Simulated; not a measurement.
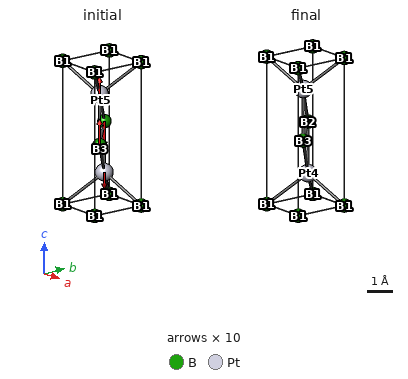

The structure of crystalline B$_{3}$Pt$_{2}$ (a generated structure, set up in P-3m1) before (left) and after (right) a relaxation, at one scale. The red arrows give the displacements (the part carried along by the change of the cell is left out), magnified 10 times.

A ball-and-stick model of the cell of the calculation, seen slightly off an axis.

Level of theory: DFT PBEsol, scalar-relativistic, plane waves, PAW. (plane-wave cutoff 420 eV; k-point mesh 12 × 12 × 6; occupations gaussian; smearing width 0.1 eV; no spin polarisation; cell and atoms relaxed; force threshold 0.005 eV/Å; at most 80 steps)

> Describe what moved and what it gained.

The energy falls by 21.4 meV per cell of the calculation in 8 accepted moves (10 points after the start). Largest force component: 0.12 eV/Å at the start, 0.00093 eV/Å at the end. Pressure: 0.19 GPa at the start and −0.02 GPa at the end. At 2 points the geometry stayed and the basis and grid were re-selected for the new cell (energy shift of 0.6 meV per cell of the calculation at most each time). The largest moves relative to the cell, 0.11 Å, are those of B2 and B3. B2 goes along −c. By element the largest moves are B 0.11 Å, Pt 0.07 Å. The volume changes by +0.5 %, with a = b 3.209 → 3.172 Å (−1.2 %), c 5.896 → 6.066 Å (+2.9 %). Near-neighbour distances that change, for instance: B2–Pt5 2.330 → 2.456 Å, B2–B3 1.975 → 1.894 Å, B1–Pt4 2.204 → 2.165 Å, B2–Pt4 2.097 → 2.120 Å. The space group stays P-3m1 (No. 164).

Cost: the PBEsol cell relaxation behind this (5 atoms in its input) took 70 s of wall time on one thread (processor not recorded). The program was a development build.
